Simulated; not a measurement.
# HF on a two-dimensional sheet of Si of the honeycomb type: a line through a two-coordinate scan

Aim: follow the energy of HF on a two-dimensional sheet of Si of the honeycomb type (8 atoms of substrate and one adsorbate in a 2 × 2 cell) along one coordinate, distance F9-H10, with the other held at height of the HF axis above the plane of Si1 = 0.80 Å.

Computed with an electronic-structure code (DFT PBE+D3(BJ), scalar-relativistic, plane waves, PAW, unless a step's input says otherwise).

6 further runs of the same task are left out: 1 that didn't finish, 5 set aside as unsound or not needed.

## 1. Starting point

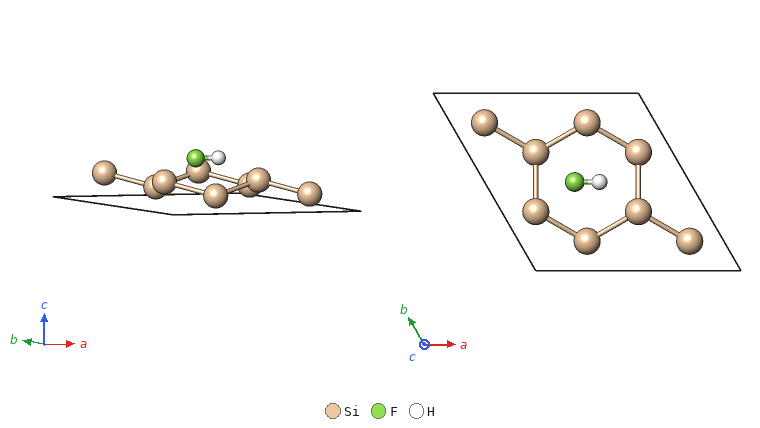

The starting structure, seen from the side (left, normal up) and from above (right) (silicon light orange, fluorine green, hydrogen white; 1×1 surface cells, with atoms on the cell's edges repeated; the outline under the slab is one cell, and the vacuum is left out).

As a file:

```
Si F H
1.0
     7.69505    0.00000    0.00000
    -3.84753    6.66411    0.00000
     0.00000    0.00000   18.47080
Si F H
8 1 1
Direct
  0.16667 0.33333 0.24205
  0.16667 0.83333 0.24205
  0.66667 0.33333 0.24205
  0.66667 0.83333 0.24205
  0.33333 0.16667 0.21656
  0.33333 0.66667 0.21656
  0.83333 0.16667 0.21656
  0.83333 0.66667 0.21656
  0.43957 0.50000 0.28536
  0.56043 0.50000 0.28536
```

This is the geometry of the first run shown, built on a cell relaxed beforehand with the same method.

## 2. What is varied

Atoms count from 1 in the order of the input.

HF lies flat over one site of a rigid substrate while its bond length and height are varied.

First coordinate, distance F9-H10: 8 values from 0.830 to 2.830 Å. Second coordinate, height of the HF axis above the plane of Si1: 8 values from 0.80 to 3.60 Å.

Nothing else is relaxed. Points are written as (first, second).

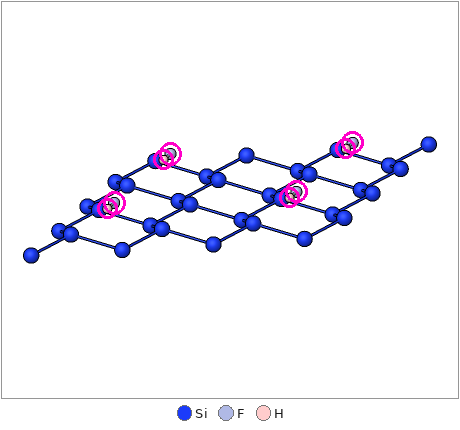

The geometry at (0.930 Å, 0.80 Å). Rings mark the moved atoms.

## 3. The run at (0.930 Å, 0.80 Å)

A dipole layer in the vacuum cancels the field that periodic copies would set up if the slab's two faces differ.

input.yaml reads:

```yaml
crystal:
  lattice:
    - [7.6950509495, 0.0, 0.0]
    - [-3.8475254748, 6.6641096057, 0.0]
    - [0.0, 0.0, 18.4707979143]
  atoms:
    - { symbol: Si, position: [0.1666666667, 0.3333333333, 0.2420468209] }
    - { symbol: Si, position: [0.1666666667, 0.8333333333, 0.2420468209] }
    - { symbol: Si, position: [0.6666666667, 0.3333333333, 0.2420468209] }
    - { symbol: Si, position: [0.6666666667, 0.8333333333, 0.2420468209] }
    - { symbol: Si, position: [0.3333333333, 0.1666666667, 0.2165580512] }
    - { symbol: Si, position: [0.3333333333, 0.6666666667, 0.2165580512] }
    - { symbol: Si, position: [0.8333333333, 0.1666666667, 0.2165580512] }
    - { symbol: Si, position: [0.8333333333, 0.6666666667, 0.2165580512] }
    - { symbol: F, position: [0.4395715502, 0.5, 0.2853584311] }
    - { symbol: H, position: [0.5604284498, 0.5, 0.2853584311] }
basis:
  ecutwfc: 420
kpoints:
  mp_grid: { grid: [6, 6, 1] }
hamiltonian:
  xc: pbe
  pseudopotentials: { kind: paw, paw: { folder: soft_1 } }
  dispersion: d3bj
scf:
  occupations: { method: gaussian, width: 0.1 }
output:
  forces: true
  eigenvalues: true
efield:
  axis: 3
  dipole_correction: true
  ramp_width: 0.04
```

Run with:

```console
> dft run input.yaml --threads 1 --pin off --max-ram 3072MiB --backend cpu --events-out ev --progress --plain --runs-dir out
```

Log, cut to the lines that bear on the results:

```text
Warning: RAYON_NUM_THREADS=1 ignored (pool sized by the plan → 1); use --threads N
[...]
Pseudopotentials: kind: paw
Pseudopotential: Si, paw, valence charge 4, recommended cutoff 420 eV (normal), <dir>
Pseudopotential: F, paw, valence charge 7, recommended cutoff 420 eV (normal), <dir>
Pseudopotential: H, paw, valence charge 1, recommended cutoff 420 eV (normal), <dir>
Functional definition: PBE
[...]
Crystal: 10 atoms, lattice volume = 947.195 Å³
Basis set: ecut = 420 eV, 18439 PW (Γ), exchange–correlation on 108×108×250 points (8 copies of the dense FFT grid, shifted against one another)
Bands: 30, of which v1, the nominal top of the filled ones, is band 20 counted from 1 (19 counted from 0)
Symmetry: 1 space group operations
Space group: P1 (ITA 1), of the structure as read, at distance tolerance 9.8e-5 Å
k-points: 20 of 36 (time reversal used)
[...]
SCF iter   1: F=—  HF=-5905.918328 eV  |F-HF|=—  |Δ(HF+E_count)|=         —  Δρ=2.40e-2  dr2=5.30e0  ethr=3.10e-3  p=-0.000 e·Å  D=-2.37e-7 V/Å  ΔV_dip=0.00 eV  dr2_dipole=5.19e-3  V_vac-E_F(+/−)=5.75/5.75 eV  ⟨swp⟩=15.0  Hψ=5124  notcnv=0
[...]
SCF iter   9: F=-5904.246850 eV  HF=-5904.246850 eV  |F-HF|=3.04e-8  |Δ(HF+E_count)|=   1.51e-7  Δρ=1.30e-6  dr2=2.77e-8  ethr=2.50e-10  p=0.064 e·Å  D=1.21e-2 V/Å  ΔV_dip=-0.22 eV  dr2_dipole=7.48e-14  V_vac-E_F(+/−)=4.28/4.50 eV  ⟨swp⟩=19.8  Hψ=4858  notcnv=0
[...]
SCF converged after 9 iterations
Free energy (F): -5904.246850 eV
[...]
E sigma→0 (E₀):  -5904.244046 eV
Entropy (-TS):   -0.005609 eV (-0.561 meV/atom)
Fermi energy:    -2.407620 eV
Dipole field:    D = 0.012145 V/Å  (p = 0.063571 e·Å, saw-weighted, corrected)
Work function:   Φ+ = 4.2769 eV   Φ− = 4.5013 eV
Levels:          The Fermi level and band energies are counted from a zero that moves with the ramp; work functions are not
[...]
--- Forces (eV/Å), atoms counted from 1 ---
  atom   1  Si    -1.56788251    -1.14149180    -1.07169168
  atom   2  Si     0.17408358     0.07894004    -0.29217411
  atom   3  Si     0.85440378    -0.65871248    -0.27455875
  atom   4  Si    -0.06713634     1.51912699    -0.51510180
  atom   5  Si    -0.12461003    -1.06802239    -0.45034102
  atom   6  Si    -1.56593925     0.98852420    -1.01110349
  atom   7  Si     0.18717230    -0.03010173    -0.21480143
  atom   8  Si     0.34893885     0.32499791    -0.33949433
[...]
--- Band table (eV; the first three rows and the last of 20) ---
[...]
```

Run time: 1.8 min. Hardware: 1 thread of Arm Neoverse N1, shared host; peak memory 0.94 GiB.

From the log: work function 4.28 eV (top face), 4.50 eV (bottom face); gap on the mesh 0.07 eV, too small against the smearing to count; dipole along +c 0.064 e·Å per cell.

## 4. Point (1.361 Å, 0.80 Å)

Edit input.yaml of step 3 so:

```diff
@@ -14,4 +14,4 @@
     - { symbol: Si, position: [0.8333333333, 0.6666666667, 0.2165580512] }
-    - { symbol: F, position: [0.4395715502, 0.5, 0.2853584311] }
-    - { symbol: H, position: [0.5604284498, 0.5, 0.2853584311] }
+    - { symbol: F, position: [0.4115665374, 0.5, 0.2853584311] }
+    - { symbol: H, position: [0.5884334626, 0.5, 0.2853584311] }
 basis:
```

Run with:

```console
> dft run input.yaml --threads 1 --pin off --max-ram 3072MiB --backend cpu --events-out ev --progress --plain --runs-dir out
```

Log, cut to the lines that bear on the results:

```text
[...]
SCF converged after 9 iterations
Free energy (F): -5904.191078 eV
[...]
E sigma→0 (E₀):  -5904.187832 eV
Entropy (-TS):   -0.006493 eV (-0.649 meV/atom)
Fermi energy:    -2.409935 eV
Dipole field:    D = 0.005227 V/Å  (p = 0.027363 e·Å, saw-weighted, corrected)
Work function:   Φ+ = 4.3409 eV   Φ− = 4.4375 eV
Levels:          The Fermi level and band energies are counted from a zero that moves with the ramp; work functions are not
[...]
--- Forces (eV/Å), atoms counted from 1 ---
  atom   1  Si    -0.79054932    -0.66254643    -1.03805051
  atom   2  Si     0.31524965     0.25321597    -0.11386691
  atom   3  Si    -0.11386417    -0.20110182    -0.02946146
  atom   4  Si    -0.10705920     1.12558666    -0.37697986
  atom   5  Si    -0.21198082    -1.12841469    -0.46404905
  atom   6  Si    -1.21193808     0.82164515    -0.92866333
  atom   7  Si     0.38546680    -0.15829235    -0.10909608
  atom   8  Si    -0.04795994     0.22292578    -0.35728273
[...]
--- Band table (eV; the first three rows and the last of 20) ---
[...]
```

It took 100 s on 1 thread of Arm Neoverse N1, shared host; peak memory 0.94 GiB.

From the log: work function 4.34 eV (top face), 4.44 eV (bottom face); gap on the mesh 0.11 eV, too small against the smearing to count; dipole along +c 0.027 e·Å per cell.

## 5. The run at (1.675 Å, 0.80 Å)

Edit input.yaml of step 4 so:

```diff
@@ -14,4 +14,4 @@
     - { symbol: Si, position: [0.8333333333, 0.6666666667, 0.2165580512] }
-    - { symbol: F, position: [0.4115665374, 0.5, 0.2853584311] }
-    - { symbol: H, position: [0.5884334626, 0.5, 0.2853584311] }
+    - { symbol: F, position: [0.3911638135, 0.5, 0.2853584311] }
+    - { symbol: H, position: [0.6088361865, 0.5, 0.2853584311] }
 basis:
```

Run with:

```console
> dft run input.yaml --threads 1 --pin off --max-ram 3072MiB --backend cpu --events-out ev --progress --plain --runs-dir out
```

Log, cut to the lines that bear on the results:

```text
Warning: RAYON_NUM_THREADS=1 ignored (pool sized by the plan → 1); use --threads N
[...]
Pseudopotentials: kind: paw
Pseudopotential: Si, paw, valence charge 4, recommended cutoff 420 eV (normal), <dir>
Pseudopotential: F, paw, valence charge 7, recommended cutoff 420 eV (normal), <dir>
Pseudopotential: H, paw, valence charge 1, recommended cutoff 420 eV (normal), <dir>
Functional definition: PBE
[...]
Crystal: 10 atoms, lattice volume = 947.195 Å³
Basis set: ecut = 420 eV, 18439 PW (Γ), exchange–correlation on 108×108×250 points (8 copies of the dense FFT grid, shifted against one another)
Bands: 30, of which v1, the nominal top of the filled ones, is band 20 counted from 1 (19 counted from 0)
Symmetry: 1 space group operations
Space group: P1 (ITA 1), of the structure as read, at distance tolerance 9.8e-5 Å
k-points: 20 of 36 (time reversal used)
[...]
SCF converged after 9 iterations
Free energy (F): -5904.384866 eV
[...]
E sigma→0 (E₀):  -5904.381880 eV
Entropy (-TS):   -0.005973 eV (-0.597 meV/atom)
Fermi energy:    -2.408845 eV
Dipole field:    D = 0.004212 V/Å  (p = 0.022050 e·Å, saw-weighted, corrected)
Work function:   Φ+ = 4.3466 eV   Φ− = 4.4245 eV
Levels:          The Fermi level and band energies are counted from a zero that moves with the ramp; work functions are not
[...]
--- Forces (eV/Å), atoms counted from 1 ---
  atom   1  Si    -0.70407225    -0.75905427    -1.34134703
  atom   2  Si     0.32273920     0.39805845     0.01851678
  atom   3  Si    -0.57853411     0.00357602     0.00921284
  atom   4  Si    -0.06386338     0.97699055    -0.29335822
  atom   5  Si    -0.21294097    -1.15139259    -0.46079737
  atom   6  Si    -1.02755412     0.76776519    -1.05715957
  atom   7  Si     0.42509940    -0.24569394    -0.05608434
  atom   8  Si    -0.13538594     0.26577504    -0.47662391
[...]
--- Band table (eV; the first three rows and the last of 20) ---
[...]
```

It took 98 s on 1 thread of Arm Neoverse N1, shared host; peak memory 0.94 GiB.

Read from this run: work function 4.35 eV (top face), 4.42 eV (bottom face); gap on the mesh 0.13 eV, too small against the smearing to count; dipole along +c 0.022 e·Å per cell.

## 6. The run at (2.029 Å, 0.80 Å)

Edit input.yaml of step 5 so:

```diff
@@ -14,4 +14,4 @@
     - { symbol: Si, position: [0.8333333333, 0.6666666667, 0.2165580512] }
-    - { symbol: F, position: [0.3911638135, 0.5, 0.2853584311] }
-    - { symbol: H, position: [0.6088361865, 0.5, 0.2853584311] }
+    - { symbol: F, position: [0.3681620165, 0.5, 0.2853584311] }
+    - { symbol: H, position: [0.6318379835, 0.5, 0.2853584311] }
 basis:
```

Run with:

```console
> dft run input.yaml --threads 1 --pin off --max-ram 3072MiB --backend cpu --events-out ev --progress --plain --runs-dir out
```

Log, cut to the lines that bear on the results:

```text
[...]
SCF converged after 10 iterations
Free energy (F): -5904.512085 eV
[...]
E sigma→0 (E₀):  -5904.510397 eV
Entropy (-TS):   -0.003376 eV (-0.338 meV/atom)
Fermi energy:    -2.369507 eV
Dipole field:    D = 0.007484 V/Å  (p = 0.039174 e·Å, saw-weighted, corrected)
Work function:   Φ+ = 4.2768 eV   Φ− = 4.4151 eV
Levels:          The Fermi level and band energies are counted from a zero that moves with the ramp; work functions are not
[...]
--- Forces (eV/Å), atoms counted from 1 ---
  atom   1  Si    -1.36896097    -1.88962680    -2.30185845
  atom   2  Si     0.29526867     0.47626216     0.12850430
  atom   3  Si    -0.53611139    -0.18666240    -0.17658971
  atom   4  Si     0.00687345     0.91333503    -0.21640483
  atom   5  Si    -0.20855917    -1.11148347    -0.42328271
  atom   6  Si    -1.02495358     0.98605627    -1.50460976
  atom   7  Si     0.44554379    -0.26032709    -0.03553162
  atom   8  Si    -0.07938374     0.43036665    -0.72346735
[...]
--- Band table (eV; the first three rows and the last of 20) ---
[...]
```

Run time: 1.8 min. Hardware: 1 thread of Arm Neoverse N1, shared host; peak memory 0.93 GiB.

Read from this run: work function 4.28 eV (top face), 4.42 eV (bottom face); gap on the mesh 0.18 eV, too small against the smearing to count; dipole along +c 0.039 e·Å per cell.

## 7. Grid point (2.415 Å, 0.80 Å)

Edit input.yaml of step 6 so:

```diff
@@ -14,4 +14,4 @@
     - { symbol: Si, position: [0.8333333333, 0.6666666667, 0.2165580512] }
-    - { symbol: F, position: [0.3681620165, 0.5, 0.2853584311] }
-    - { symbol: H, position: [0.6318379835, 0.5, 0.2853584311] }
+    - { symbol: F, position: [0.343080961, 0.5, 0.2853584311] }
+    - { symbol: H, position: [0.656919039, 0.5, 0.2853584311] }
 basis:
```

Run with:

```console
> dft run input.yaml --threads 1 --pin off --max-ram 3072MiB --backend cpu --events-out ev --progress --plain --runs-dir out
```

Log, cut to the lines that bear on the results:

```text
Warning: RAYON_NUM_THREADS=1 ignored (pool sized by the plan → 1); use --threads N
[...]
Pseudopotentials: kind: paw
Pseudopotential: Si, paw, valence charge 4, recommended cutoff 420 eV (normal), <dir>
Pseudopotential: F, paw, valence charge 7, recommended cutoff 420 eV (normal), <dir>
Pseudopotential: H, paw, valence charge 1, recommended cutoff 420 eV (normal), <dir>
Functional definition: PBE
[...]
Crystal: 10 atoms, lattice volume = 947.195 Å³
Basis set: ecut = 420 eV, 18439 PW (Γ), exchange–correlation on 108×108×250 points (8 copies of the dense FFT grid, shifted against one another)
Bands: 30, of which v1, the nominal top of the filled ones, is band 20 counted from 1 (19 counted from 0)
Symmetry: 1 space group operations
Space group: P1 (ITA 1), of the structure as read, at distance tolerance 9.8e-5 Å
k-points: 20 of 36 (time reversal used)
[...]
SCF converged after 10 iterations
Free energy (F): -5904.219653 eV
[...]
E sigma→0 (E₀):  -5904.218690 eV
Entropy (-TS):   -0.001926 eV (-0.193 meV/atom)
Fermi energy:    -2.327270 eV
Dipole field:    D = 0.012859 V/Å  (p = 0.067311 e·Å, saw-weighted, corrected)
Work function:   Φ+ = 4.1864 eV   Φ− = 4.4240 eV
Levels:          The Fermi level and band energies are counted from a zero that moves with the ramp; work functions are not
[...]
--- Forces (eV/Å), atoms counted from 1 ---
  atom   1  Si    -2.50784774    -4.33217684    -4.15744850
  atom   2  Si     0.24830541     0.49610774     0.21394193
  atom   3  Si    -0.13719656    -0.80047585    -0.63528631
  atom   4  Si     0.06420355     0.84282020    -0.11800118
  atom   5  Si    -0.24004635    -0.99484257    -0.34013156
  atom   6  Si    -1.09103612     1.45116296    -2.23731889
  atom   7  Si     0.46888290    -0.22937919    -0.02406784
  atom   8  Si     0.01962732     0.63678167    -1.03113311
[...]
--- Band table (eV; the first three rows and the last of 20) ---
[...]
```

Run time: 2.2 min. Hardware: 1 thread of Arm Neoverse N1, shared host; peak memory 0.96 GiB.

This gives work function 4.19 eV (top face), 4.42 eV (bottom face); gap on the mesh 0.22 eV, too small against the smearing to count; dipole along +c 0.067 e·Å per cell.

## 8. Grid point (2.830 Å, 0.80 Å)

Edit input.yaml of step 7 so:

```diff
@@ -14,4 +14,4 @@
     - { symbol: Si, position: [0.8333333333, 0.6666666667, 0.2165580512] }
-    - { symbol: F, position: [0.343080961, 0.5, 0.2853584311] }
-    - { symbol: H, position: [0.656919039, 0.5, 0.2853584311] }
+    - { symbol: F, position: [0.3161155775, 0.5, 0.2853584311] }
+    - { symbol: H, position: [0.6838844225, 0.5, 0.2853584311] }
 basis:
```

Run with:

```console
> dft run input.yaml --threads 1 --pin off --max-ram 3072MiB --backend cpu --events-out ev --progress --plain --runs-dir out
```

Log, cut to the lines that bear on the results:

```text
Warning: RAYON_NUM_THREADS=1 ignored (pool sized by the plan → 1); use --threads N
[...]
Pseudopotentials: kind: paw
Pseudopotential: Si, paw, valence charge 4, recommended cutoff 420 eV (normal), <dir>
Pseudopotential: F, paw, valence charge 7, recommended cutoff 420 eV (normal), <dir>
Pseudopotential: H, paw, valence charge 1, recommended cutoff 420 eV (normal), <dir>
Functional definition: PBE
[...]
Crystal: 10 atoms, lattice volume = 947.195 Å³
Basis set: ecut = 420 eV, 18439 PW (Γ), exchange–correlation on 108×108×250 points (8 copies of the dense FFT grid, shifted against one another)
Bands: 30, of which v1, the nominal top of the filled ones, is band 20 counted from 1 (19 counted from 0)
Symmetry: 1 space group operations
Space group: P1 (ITA 1), of the structure as read, at distance tolerance 9.8e-5 Å
k-points: 20 of 36 (time reversal used)
[...]
SCF converged after 10 iterations
Free energy (F): -5903.469108 eV
[...]
E sigma→0 (E₀):  -5903.468536 eV
Entropy (-TS):   -0.001145 eV (-0.115 meV/atom)
Fermi energy:    -2.284965 eV
Dipole field:    D = 0.018315 V/Å  (p = 0.095870 e·Å, saw-weighted, corrected)
Work function:   Φ+ = 4.0960 eV   Φ− = 4.4343 eV
Levels:          The Fermi level and band energies are counted from a zero that moves with the ramp; work functions are not
[...]
--- Forces (eV/Å), atoms counted from 1 ---
  atom   1  Si    -3.40750648    -8.12724454    -6.95212468
  atom   2  Si     0.17206298     0.47905678     0.27670894
  atom   3  Si     0.27930024    -1.71836823    -1.31222765
  atom   4  Si     0.09448994     0.72528656     0.00583279
  atom   5  Si    -0.30473223    -0.79934512    -0.22675101
  atom   6  Si    -1.04511402     2.08108522    -3.14916012
  atom   7  Si     0.48728071    -0.18765522    -0.00917188
  atom   8  Si     0.04709362     0.75884588    -1.24045558
[...]
--- Band table (eV; the first three rows and the last of 20) ---
[...]
```

It took 2.3 min on 1 thread of Arm Neoverse N1, shared host; peak memory 0.96 GiB.

Read from this run: gap on the mesh 0.27 eV (a mesh can miss band crossings, so it may be none); dipole along +c 0.096 e·Å per cell.

## 9. The line in numbers

| distance F9-H10 (Å) | step | energy (eV) | slope (eV per Å) | band gap on the k-mesh (eV) | dipole moment (e·Å) |
| --- | --- | --- | --- | --- | --- |
| 0.830 | – | 0.79 | −9.2 | 0.06 | 0.069 |
| 0.930 | 3 | 0.27 | −2.4 | 0.07 | 0.064 |
| 1.099 | – | 0.22 | 0.7 | 0.08 | 0.049 |
| 1.361 | 4 | 0.32 | −0.2 | 0.11 | 0.027 |
| 1.675 | 5 | 0.13 | −0.7 | 0.13 | 0.022 |
| 2.029 | 6 | 0.00 | 0.1 | 0.18 | 0.039 |
| 2.415 | 7 | 0.29 | 1.3 | 0.22 | 0.067 |
| 2.830 | 8 | 1.04 | 2.1 | 0.27 | 0.096 |

Energies count from the lowest point of the line. Rows without a step come from runs not printed here or follow by symmetry. Slopes come from the forces (and the stress, where the cell changes), not from differences of energies.

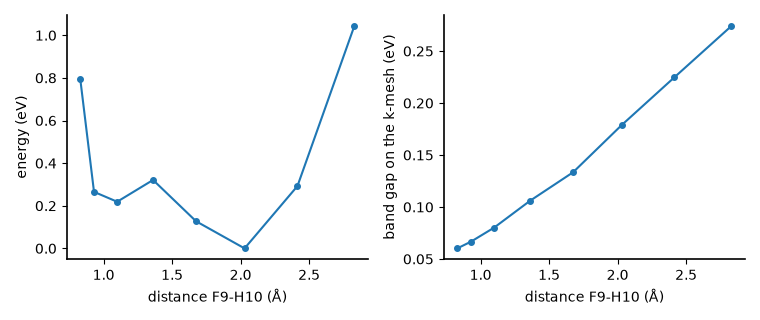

Energy and band gap on the k-mesh along the line.

Along the line the energy is lowest at 2.029 Å. The line crosses 2 dips; the next, at 1.099 Å, lies 0.22 eV higher. The highest point computed, at 2.830 Å, lies 1.04 eV above the lowest. This is one cut through a surface in two coordinates; the map's lowest point lies off it. The runs have no spin polarisation; an open-shell atom or a torn bond's fragment regains its moment more than about 2.3 Å from its partners, so points where that holds lie too high, by up to some tenths of an eV; an intact closed-shell molecule is not affected.
